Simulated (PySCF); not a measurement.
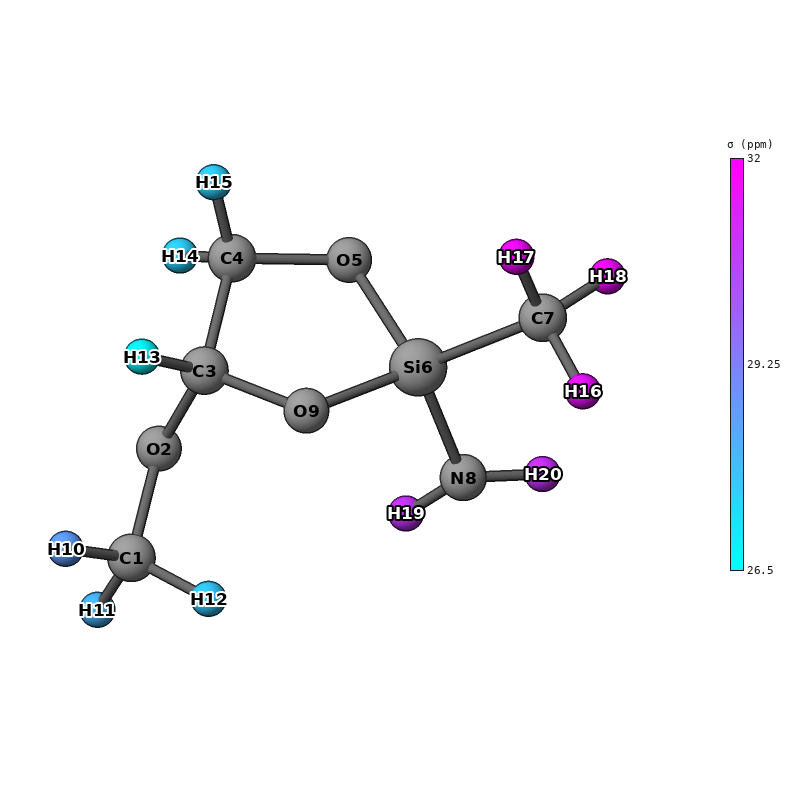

Atoms are coloured by their isotropic NMR shieldings (H only, the others grey). The geometry was computed by an optimisation with GFN2-xTB. No frequency run is at hand to confirm it as a minimum. Level of theory: GIAO PBE0/pcSseg-1 NMR shielding, non-relativistic, gas phase (PySCF 2.14.0).

List the isotropic NMR shieldings of the H atoms.

| atom | σ (ppm) |
| --- | --- |
| H10 | 28.60 |
| H11 | 28.07 |
| H12 | 27.62 |
| H13 | 26.69 |
| H14 | 27.48 |
| H15 | 27.54 |
| H16 | 31.55 |
| H17 | 31.75 |
| H18 | 31.72 |
| H19 | 30.82 |
| H20 | 30.92 |

The geometry is semi-empirical. Around Si such bond lengths and angles can be off by a tenth of an ångström or more and by several degrees, and values that hang on the shape move with them.

Run time: the PBE0/pcSseg-1 NMR shielding run behind this (20 atoms in its input) took 60 s of wall time on one thread of Arm Neoverse V1, with a peak memory of 1 GiB. The host was shared with other jobs.
